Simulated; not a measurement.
# The band structure of 2H-MoSSe bilayer, 3R (AB)

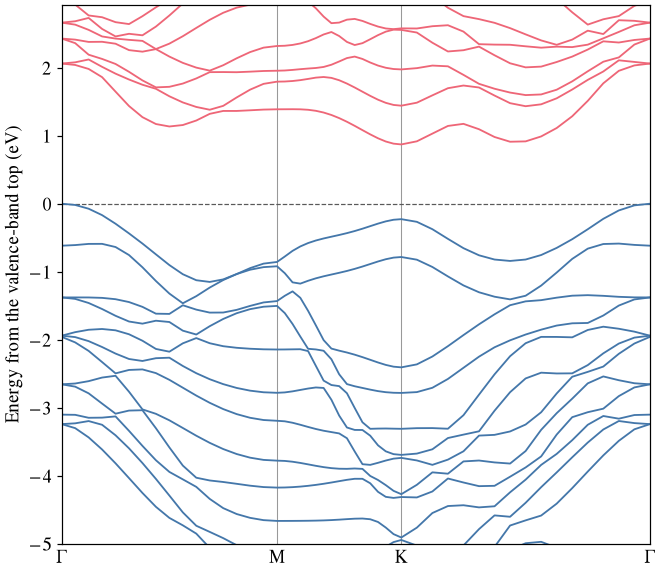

2H-MoSSe bilayer, 3R (AB); a = 3.218 Å in the plane. The bands below were computed with PBE (a plane-wave cutoff of 420 eV and 18 × 18 × 1 k-points). Zero is the top of the valence band.

Along this path the valence-band top lies at Γ and the conduction-band bottom at K. That makes an indirect gap of 0.87 eV. Vertical transitions start at 1.10 eV, at K. Gaps from PBE tend to fall short of measured ones, often by a third or more. The run leaves out spin–orbit coupling, which splits some of these bands by up to a few tenths of an eV.

Measured cost: 51 s on 4 threads of Intel Xeon Platinum 8259CL at 2.50GHz (Skylake/Cascade Lake), shared host (SCF, bands and DOS, PBE-D4, MoSeS, 6 atoms, k-mesh 18×18×1, cutoff 420 eV).
